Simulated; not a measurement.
Single-point calculation, with input and output: TaF

The run: single-point calculation of TaF (2 atoms in the cell). Method and program: DFT PBE, scalar-relativistic, plane waves, PAW, spin-polarised.

The structure was made by swapping elements on the sites of another compound; it need not be a known phase. It belongs to a series of runs on one base structure; here: caesium chloride type (Pm-3m, No. 221). Figures and captions count atoms from 1; the log counts them from 0 in places.

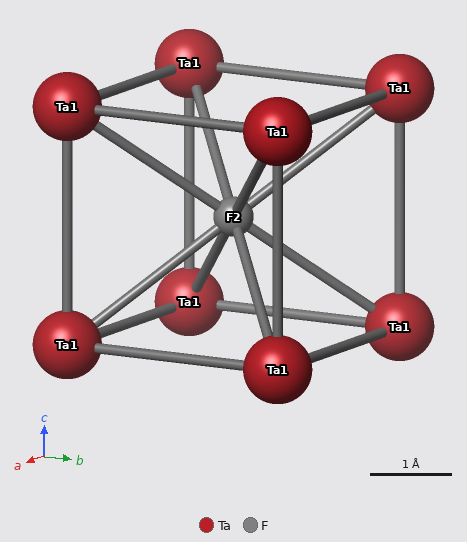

Fig. 1: The structure (ball-and-stick view of the cell of the calculation, seen at an oblique angle; atoms are numbered from 1 in the order of the input). Near neighbours in the crystal (not all of them lie inside the picture): Ta has 8 F at 2.63 Å and 6 Ta at 3.04 Å; F has 8 Ta at 2.63 Å.

Input file
```yaml
crystal:
  lattice:
    - [3.0373546484, 0.0, 0.0]
    - [0.0, 3.0373546484, 0.0]
    - [0.0, 0.0, 3.0373546484]
  atoms:
    - { symbol: Ta, position: [0.0, 0.0, 0.0], spin: 1.0 }
    - { symbol: F, position: [0.5, 0.5, 0.5] }
basis:
  ecutwfc: 420
kpoints:
  mp_grid: { grid: [6, 6, 6] }
hamiltonian:
  xc: pbe
scf:
  occupations: { method: gaussian, width: 0.1 }
  lower_state_search: "off"
output:
  forces: true
  stress: true
  eigenvalues: true
  populations: true
magnetization:
  spin_polarized: true
```

Launched with:
```bash
dft run input.yaml --threads 1 --pin off --max-ram 2560MiB --backend cpu --events-out ev --progress --plain --runs-dir out
```

The program's output
```
Engine: dft, aarch64-unknown-linux-gnu
Pseudopotentials: kind: paw
Pseudopotential: Ta, paw, valence charge 13, recommended cutoff 420 eV (normal), Ta.paw
Pseudopotential: F, paw, valence charge 7, recommended cutoff 420 eV (normal), F.paw
Functional definition: PBE
  parameter kappa = 0.804
  parameter beta = 0.06672455060314922
  exchange = pbe_x(kappa = kappa, mu = beta*pi^2/3)
  correlation = pbe_c(beta = beta)
Crystal: 2 atoms, lattice volume = 28.021 Å³
Basis set: ecut = 420 eV, 515 PW (Γ), exchange–correlation on 48×48×48 points (8 copies of the dense FFT grid, shifted against one another)
Bands: 15, of which v1, the nominal top of the filled ones, is band 10 counted from 1 (9 counted from 0)
Symmetry: 48 space group operations
Space group: Pm-3m (ITA 221), of the structure as read, at distance tolerance 3.0e-5 Å
Magnetic group: BNS 221.92 (UNI 1594), of the structure as read, at distance tolerance 3.0e-5 Å
k-points: 20 of 216
Non-local potential: Ta, projectors of the file, l = 0: 3, l = 1: 2, l = 2: 2, l = 3: 1
Non-local potential: F, projectors of the file, l = 0: 2, l = 1: 2, l = 2: 1
PAW form: soft (Blöchl's): semilocal exchange-correlation on the pseudo side does not see the compensation charge
PAW one-centre angular grid: Ta, 590 points (default); XC on 64 Gauss nodes
PAW one-centre angular grid: F, 110 points (default); XC on 64 Gauss nodes
Initial density: superposition of atomic densities (chi_scale 0.1, normalization cell, long waves kept (reshape's long-wave potential 0.00 eV rms))
Starting moments: Σ|m| = 1 μB on 1 of 2 sites
Initial wavefunctions: pseudopotential atomic-orbital guess
Functional: x = pbe(κ = 0.804, μ = 0.2195149727645171), c = pbe(β = 0.06672455060314922)
SCF iter   1: F=—  HF=-10746.889825 eV  |F-HF|=—  |Δ(HF+E_count)|=         —  Δρ=2.43e-1 (↑2.41e-1 ↓2.43e-1)  dr2=7.02e1  dr2_m=1.55e-1  M=0.529 μB ∫|m|=0.647 μB  β_m=0.30  ethr=3.10e-3  ⟨swp⟩=5.3  Hψ=3221  notcnv=0
preconditioner: auto → none  [metal: Δε(μ)=0.050 eV  Ē_g=9.300 eV  σ=0.100 eV  W_gap=0.28  n_scr=6 (ndim 8)  ℏωp=24.3 eV  f_vac=0.000  D(μ)=2.39/eV (n_scr^D=26)  sad-step TF]
SCF iter   2: F=—  HF=-10738.022650 eV  |F-HF|=—  |Δ(HF+E_count)|=    8.87e0  Δρ=4.76e-2 (↑3.98e-2 ↓4.76e-2)  dr2=9.81e-1  dr2_m=1.25e-1  M=0.431 μB ∫|m|=0.431 μB  β_m=0.30  ethr=3.10e-3  ⟨swp⟩=4.0  Hψ=1731  notcnv=0  defer=28
SCF iter   3: F=—  HF=-10737.864064 eV  |F-HF|=—  |Δ(HF+E_count)|=   1.59e-1  Δρ=3.14e-2 (↑2.83e-2 ↓3.14e-2)  dr2=3.39e-1  dr2_m=7.45e-2  M=0.358 μB ∫|m|=0.358 μB  β_m=0.30  ethr=3.10e-3  ⟨swp⟩=2.3  Hψ=1040  notcnv=0  defer=28
SCF iter   4: F=—  HF=-10737.836375 eV  |F-HF|=—  |Δ(HF+E_count)|=   2.77e-2  Δρ=1.63e-2 (↑1.63e-2 ↓1.20e-2)  dr2=1.92e-2  dr2_m=4.67e-2  M=0.278 μB ∫|m|=0.278 μB  β_m=0.30  ethr=1.70e-3  ⟨swp⟩=2.0  Hψ=1205  notcnv=0  defer=28
SCF iter   5: F=—  HF=-10737.845728 eV  |F-HF|=—  |Δ(HF+E_count)|=   9.35e-3  Δρ=1.05e-2 (↑9.81e-3 ↓1.05e-2)  dr2=8.33e-4  dr2_m=2.61e-2  M=0.245 μB ∫|m|=0.245 μB  β_m=0.30  ethr=9.61e-5  ⟨swp⟩=2.1  Hψ=1146  notcnv=0  defer=28
SCF iter   6: F=—  HF=-10737.851745 eV  |F-HF|=—  |Δ(HF+E_count)|=   6.02e-3  Δρ=7.88e-3 (↑7.67e-3 ↓7.88e-3)  dr2=1.47e-4  dr2_m=1.55e-2  M=0.212 μB ∫|m|=0.212 μB  β_m=0.30  ethr=4.17e-6  ⟨swp⟩=2.3  Hψ=772  notcnv=0  defer=28
SCF iter   7: F=—  HF=-10737.855306 eV  |F-HF|=—  |Δ(HF+E_count)|=   3.56e-3  Δρ=6.07e-3 (↑6.07e-3 ↓5.98e-3)  dr2=1.30e-5  dr2_m=9.31e-3  M=0.184 μB ∫|m|=0.184 μB  β_m=0.30  ethr=7.35e-7  ⟨swp⟩=2.5  Hψ=933  notcnv=0  defer=28
Mixer restart at iter 7: flushing history
spin-set hold released at iteration 7 (site moments contracting): the magnetisation degrees of freedom join the quasi-Newton model from the next iteration; the mixer history was flushed
SCF iter   8: F=—  HF=-10737.857661 eV  |F-HF|=—  |Δ(HF+E_count)|=   2.35e-3  Δρ=4.76e-3 (↑4.76e-3 ↓4.72e-3)  dr2=6.43e-6  dr2_m=5.77e-3  M=0.160 μB ∫|m|=0.160 μB  β_m=0.61  ethr=6.49e-8  ⟨swp⟩=2.0  Hψ=983  notcnv=0  defer=28
SCF iter   9: F=—  HF=-10737.862889 eV  |F-HF|=—  |Δ(HF+E_count)|=   5.23e-3  Δρ=1.11e-3 (↑9.76e-4 ↓1.11e-3)  dr2=6.09e-5  dr2_m=2.58e-4  M=0.061 μB ∫|m|=0.062 μB  β_m=0.82  ethr=3.22e-8  ⟨swp⟩=3.1  Hψ=1197  notcnv=0  defer=28
SCF iter  10: F=—  HF=-10737.863766 eV  |F-HF|=—  |Δ(HF+E_count)|=   8.76e-4  Δρ=1.14e-3 (↑1.14e-3 ↓9.79e-4)  dr2=8.43e-4  dr2_m=3.74e-5  M=0.025 μB ∫|m|=0.025 μB  β_m=0.61  ethr=3.22e-8  ⟨swp⟩=3.1  Hψ=1189  notcnv=0  defer=28  recentre
SCF iter  11: F=—  HF=-10737.863674 eV  |F-HF|=—  |Δ(HF+E_count)|=   9.24e-5  Δρ=2.60e-4 (↑2.34e-4 ↓2.60e-4)  dr2=1.39e-5  dr2_m=1.09e-5  M=0.012 μB ∫|m|=0.012 μB  β_m=0.75  ethr=3.22e-8  ⟨swp⟩=3.0  Hψ=1143  notcnv=0  defer=28
SCF iter  12: F=—  HF=-10737.863703 eV  |F-HF|=—  |Δ(HF+E_count)|=   2.92e-5  Δρ=8.58e-5 (↑8.58e-5 ↓4.57e-5)  dr2=4.84e-7  dr2_m=8.96e-7  M=0.003 μB ∫|m|=0.003 μB  β_m=0.88  ethr=3.22e-8  ⟨swp⟩=2.0  Hψ=993  notcnv=0  defer=28
iter 13 did not close the SCF: its close was put off for a magnetic moment that had not settled (scf_convergence_deferred on its scf_iter line)
SCF iter  13: F=-10737.863705 eV  HF=-10737.863705 eV  |F-HF|=2.47e-8  |Δ(HF+E_count)|=   2.56e-6  Δρ=8.10e-6 (↑7.08e-6 ↓8.10e-6)  dr2=3.85e-8  dr2_m=5.47e-9  M=-0.000 μB ∫|m|=0.000 μB  β_m=0.77  ethr=5.00e-10  ⟨swp⟩=8.5  Hψ=3286  notcnv=0
iter 14 did not close the SCF: its close was put off for a magnetic moment that had not settled (scf_convergence_deferred on its scf_iter line)
SCF iter  14: F=-10737.863705 eV  HF=-10737.863705 eV  |F-HF|=2.00e-9  |Δ(HF+E_count)|=   1.05e-8  Δρ=3.37e-6 (↑1.85e-6 ↓3.37e-6)  dr2=9.98e-10  dr2_m=1.47e-9  M=-0.000 μB ∫|m|=0.000 μB  β_m=0.89  ethr=1.92e-10  ⟨swp⟩=2.0  Hψ=1978  notcnv=0
iter 15 did not close the SCF: its close was put off for a magnetic moment that had not settled (scf_convergence_deferred on its scf_iter line)
SCF iter  15: F=-10737.863705 eV  HF=-10737.863705 eV  |F-HF|=2.55e-11  |Δ(HF+E_count)|=   3.19e-9  Δρ=3.98e-7 (↑3.98e-7 ↓2.54e-7)  dr2=2.60e-11  dr2_m=2.31e-11  M=0.000 μB ∫|m|=0.000 μB  β_m=0.90  ethr=4.99e-12  ⟨swp⟩=1.0  Hψ=1717  notcnv=0
SCF iter  16: F=-10737.863705 eV  HF=-10737.863705 eV  |F-HF|=3.64e-12  |Δ(HF+E_count)|=  6.18e-11  Δρ=7.62e-8 (↑7.62e-8 ↓5.40e-8)  dr2=1.76e-13  dr2_m=1.04e-12  M=0.000 μB ∫|m|=0.000 μB  ethr=1.00e-12  ⟨swp⟩=1.0  Hψ=1399  notcnv=0
WARN: the starting moments were not kept: the SCF closed with an absolute magnetisation of 2.0e-6 μB, where they sum to 1 μB in size (1 site). That is at most 0.1 of that sum. Measured as dr2_m measures the in/out step, that magnetisation stands 7.2e-13 eV from none, at or under the dr2_threshold of 1.0e-7 eV: it is no larger than a step whose dr2_m would equal this threshold. The system may hold no moment; this SCF shows only that its start led to no more than that. To try another start: raise the starting moments (crystal.atoms[].spin, magnetization.per_species, magnetization.initial_magnetization, or on a non-collinear deck that types none of these the spinor_matrix: blocks that start its atoms; where the total moment is fixed, keep their sum and leave initial_magnetization as it is; typed ones take the place of any that the run laid by itself, positive ones on a crystal's lanthanoids without a Hubbard term where scf.initial_density.shell_occupations: [] is typed) or, if the notice of its spin-set hold's release reads "site moments contracting" or "site moments show no strong build", lengthen the hold (scf.mixing.spin_hold: { on: { confirm: 4 } }). Each may lead to a state that holds a moment. A second SCF, from the converged charge density, with the starting moments and any scf.initial_density.shell_occupations laid on it anew, would have followed, and was not run: the deck does not ask for one (magnetization.retry_lost_moments is false, the default). To let it run, set magnetization.retry_lost_moments: true and run the deck again, where that key's refused combinations let it; where memory then withholds it, that run's warning says so.
SCF 1 converged in 16 iterations: F = -10737.863705 eV  dr2 = 1.76e-13
  greatest PAW one-centre occupation: 0.999 electrons in one spin orbital (limit 2), on the Ta atom at site 0 (counted from 0), in its partial waves of l = 0
```

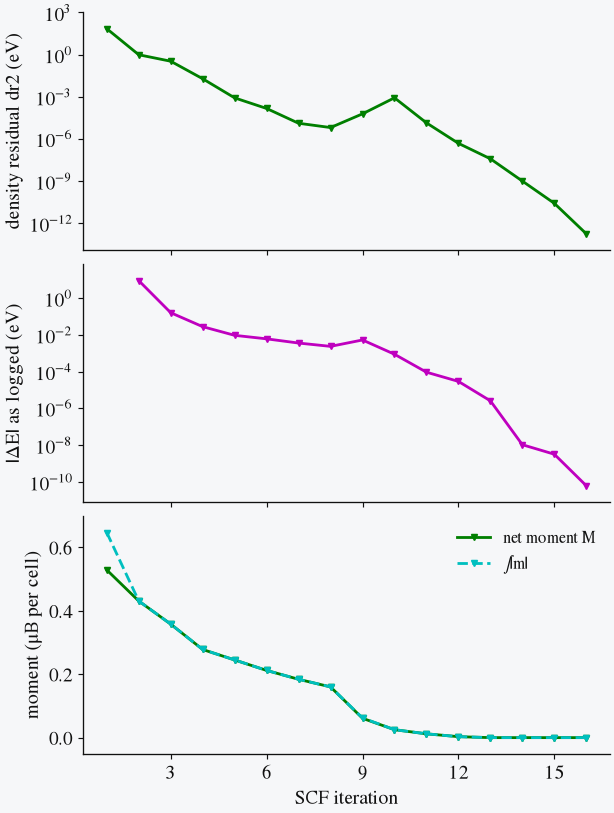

Fig. 2: Convergence of the self-consistent field: density residual dr2, size of the energy change and magnetic moment against the SCF iteration. The residual falls unevenly and jumps up by a factor of two or more 2 times on the way down. The net moment goes from 0.5 to 0.0 μB per cell, and ∫|m| falls to zero.

```
SCF converged after 16 iterations
Magnetization: 0.0000 μB (10.0000 up, 10.0000 down)
Absolute magnetization: 0.0000 μB (∫|ρ↑−ρ↓|, with the PAW one-centre terms)
Spin contamination: 0.0000 ħ² per cell (⟨S²⟩ above its minimum at these occupations)
Per-site moments (μB) at R_I (Å): [(1.1509998411383669e-6, 1.085050842899575), (7.685305336587677e-8, 1.085050842899575)]
Free energy (F): -10737.863705 eV
Harris-Foulkes:  -10737.863705 eV  (|F-HF|=3.64e-12)
Internal energy: -10737.854206 eV  (E = F + TS)
E sigma→0 (E₀):  -10737.858956 eV
Entropy (-TS):   -0.009499 eV (-4.749 meV/atom)
Fermi energy:    15.224292 eV
--- Per-component energies (eV) ---
  E_band       = -148.179401
  E_kinetic    = 569.767591
  E_local      = -1057.295445  (includes V_loc(G=0)·N_el)
  E_nonlocal   = 87.417068
  E_hartree    = 366.259203
  E_xc         = -296.414512
  E_vxc        = -303.972808  (∫ρ·V_xc dr)
  E_paw        = -8595.439925  (= ΣΔE_a)
  E_vpaw       = -176.616455  (= ΣTr[D̂ρ^β])
  E_aug_tail   = 0.002235  (compensation charges beyond the density's cutoff)
  E_ewald      = -1812.150421
  E_smearing   = -0.009499  (= −TS)
  E_closure    = -0.000000  (closes the sum)
  Σ components = -10737.863705   (vs F -10737.863705, Δ=0.00e0)
--- Forces (eV/Å), atoms counted from 1 ---
  atom   1  Ta    -0.00000000     0.00000000     0.00000000
  atom   2  F      0.00000000    -0.00000000     0.00000000
  max |Σ_I F_I| component: 2.36e-29 eV/Å
--- Stress (GPa, compression-positive) ---
        0.493506       0.000000       0.000000
       -0.000000       0.493506       0.000000
        0.000000       0.000000       0.493506
  P = ⅓ Tr σ = 0.4935 GPa (4.935 kbar)
--- Band table (eV; the first three rows and the last of 40) ---
  k-point 0 ↑: bands = ["-53.6635", "-19.9250", "-19.9250", "-19.9250", "-10.6545", "8.4264", "8.4264", "8.4264", "10.7539", "12.2340", "12.2340", "18.2194", "18.2194", "18.2194", "29.2662"]
  k-point 1 ↑: bands = ["-53.6578", "-20.0504", "-19.9147", "-19.9147", "-10.5768", "7.4488", "8.3675", "8.3675", "11.9913", "12.4052", "13.1008", "17.8997", "17.8997", "18.2938", "27.1501"]
  k-point 2 ↑: bands = ["-53.6461", "-20.2929", "-19.8940", "-19.8940", "-10.4229", "6.2688", "8.2443", "8.2443", "12.7812", "13.9278", "15.3132", "17.3802", "17.3802", "18.4476", "23.9297"]
  k-point 19 ↓: bands = ["-53.5952", "-20.2713", "-20.2713", "-20.2713", "-10.1784", "6.5754", "6.5754", "6.5754", "16.1164", "16.1164", "16.1164", "20.1699", "20.1699", "21.2791", "21.2791"]
--- Löwdin populations: 2 sites ---
  site symbol       q [e]    m [muB]
     0     Ta     12.4770     0.0000
     1      F      7.4553     0.0000
  spilling = 0.003382 (of n_electrons = 20.000000)
```

File populations.tsv
```
# site	symbol	l	j	q_up	q_dn
# orbitals = lowdin
# n_electrons = 20.000000
# spilling = 0.003382
0	Ta	0_5S	-	0.987905	0.987905
0	Ta	0_6S	-	0.418375	0.418375
0	Ta	1_5P	-	2.991837	2.991837
0	Ta	2_5D	-	1.840396	1.840394
1	F	0_2S	-	0.989200	0.989200
1	F	1_2P	-	2.738468	2.738468
```

Key numbers

- outcome: converged
- space group (tolerance 0.01 Å): Pm-3m (221)
- electrons treated: 20
- free energy: −10737.8637 eV
- Fermi energy: 15.224 eV
- gap on the k-point mesh: none (metallic)
- net moment of the cell: 0.00 μB
- integrated absolute moment: 0.00 μB
- pressure: 0.49 GPa
- largest force (length of the vector): under 0.001 eV/Å
- hardware: 1 thread of Arm Neoverse V2, 112 GiB of memory available, shared host
- wall time: 2.3 s
- peak memory: 0.27 GiB

Notes

The program warns: some starting moments were not kept. Spin–orbit coupling is left out, which matters for Ta.
